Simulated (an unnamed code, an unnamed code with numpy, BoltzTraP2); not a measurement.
# NaLaTe2 (invented, CuAu-ordered zincblende type): Seebeck coefficient, 900 K against p-type doping, fitted and tested on a withheld row

System: NaLaTe2 (invented, CuAu-ordered zincblende type), 1 Na, 1 La and 2 Te in the cell, space group P-4m2. Cell as run: a = 5.008, b = 5.008, c = 7.169 Å, angles 90.0, 90.0, 90.0°, 4 atoms. From the study “Band extrema and thermoelectric coefficients of NaLaTe2 (invented, CuAu-ordered zincblende type)”.

Method: DFT PBEsol, scalar-relativistic, plane waves, PAW (unnamed code). Settings shared by all rows: cutoff 420 eV. Semilocal functionals usually give gaps that are too small, and light masses that are too light along with them. Spin–orbit coupling is left out, which can shift and split bands of the heavier elements. The structure was built on a prototype and is not known to exist; its stability against other structures was not tested.

Boltzmann transport in rigid bands with a constant relaxation time, without phonon drag. Mean of the diagonal.

Computed values, one withheld:

```csv
p-type doping (cm⁻³),"Seebeck coefficient, 900 K (μV/K)"
1.000e17,951.2
1.000e18,752.9
3.000e18,658.3
1.000e19,?
3.000e19,460.2
1.000e20,357.5
3.000e20,265.6
1.000e21,170.7
```

Choose a law, fit it, and give the withheld Seebeck coefficient, 900 K (p-type doping = 1.000e19 cm⁻³).

**Law.** For a non-degenerate semiconductor the Seebeck coefficient moves by (k/e) ln 10 = 198 μV/K for each decade of carriers, a straight line in log10 n. Only rows with |S| over 200 μV/K (a picked bound, near the onset of degeneracy) and past any maximum of |S| are used. In symbols, S = c0 + c1 log10 n, with Seebeck coefficient, 900 K in μV/K.

**Fit.** Least squares on 6 rows: the means are 18.9052 for log10 n and 574.283 for the value; the sums about the means are Sxx = 8.62863 and Sxy = -1703.52. So c1 = Sxy/Sxx = -197.426 and c0 = 574.283 − c1 × 18.9052 = 4306.66.

```csv
p-type doping (cm⁻³),log10 n,computed,fit,computed − fit
1.000e17,17,951.2,950.42,0.78
1.000e18,18,752.9,752.99,-0.09
3.000e18,18.477,658.3,658.82,-0.52
3.000e19,19.477,460.2,461.39,-1.19
1.000e20,20,357.5,358.14,-0.64
3.000e20,20.477,265.6,263.97,1.63
```

The slope is -197 μV/K a decade, 100 % of the non-degenerate 198.

**Prediction.** At p-type doping = 1.000e19 cm⁻³, log10 n = 19, so the law predicts 555.57 μV/K. The computed value is 554.6 μV/K, 0.97 below the prediction (0.2 % of it). The row lies between fitted rows, so this is an interpolation. The miss is about equal to the rms residual of the fit, 0.95.

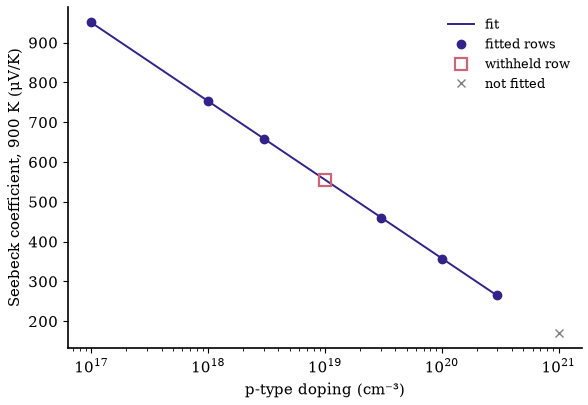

The rows, the fitted law and the withheld row.

Measured cost of this study's runs, whether or not they are used above (unnamed code, PBEsol, NaLaTe2, 4 atoms, cutoff 420 eV), all on 2 threads of AMD EPYC 9R45 (Zen 5), shared host:

| run | k-mesh | dense mesh | runs | wall time |
| --- | --- | --- | --- | --- |
| SCF | 4×4×4 | – | 1 | 1.6 s |
| cell relaxation | 4×4×4 | – | 1 | 9.2 s |
| cell relaxation | 6×6×4 | – | 2 | 6 to 14 s each |
| SCF, dense-mesh levels and bands, from a saved state | 6×6×4 | 12×12×8 | 1 | 14 s |
| SCF and states at listed k-points, from a saved state | 6×6×4 | – | 3 | 4.8 to 16 s each |

[Launcher and loader lines and one remark on files are left out of these logs.]

[Logs are printed without paths, hosts, clocks, repeated set-up lines and the standing remarks that a program may print on its own settings, such as how far it seeks lower states.]

[Hosts, paths, dates, database ids (printed as entryN), source tags and the programs' standing remarks are cut or masked in the printed files.]
